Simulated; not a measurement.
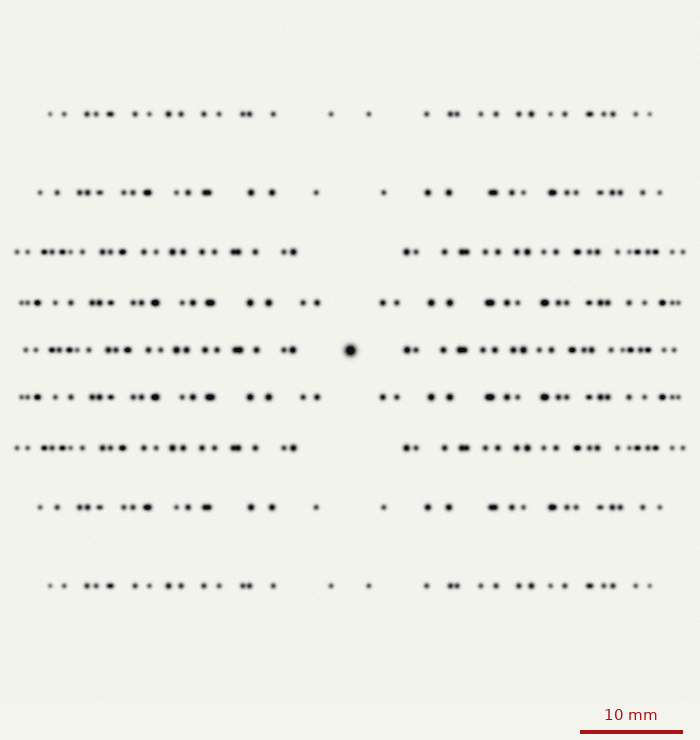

Simulated X-ray rotation photograph: Mo Kα radiation (λ = 0.7107 Å), cylindrical film of radius 30.0 mm unrolled, rotation axis vertical and normal to the beam, kinematic intensities without Lorentz or polarisation factors, the film spanning ±63° about the beam; spots down to d = 0.67 Å.

Measure the layer lines and find the identity period along the axis.

The first layer line lies 4.6 mm from the equator, so tan ν = 0.155, sin ν = 0.153 and the period is λ/sin ν = 4.64 Å. Further lines follow at 9.7, 15.5, 23.2 mm.

The crystal is RaF2, space group Fm-3m (No. 225), a = 6.564 Å. Structure: the input geometry of an electronic-structure calculation (not necessarily at equilibrium).

About which axis was it rotated?

About [110] (or an equivalent direction), whose length in the conventional cell is 9.283 Å; the F centring shortens the period to 1/2 of it.

Run time: the PBE single point behind this (3 atoms in its input) needed 3 s on 4 threads (processor not recorded). The program was a development build.
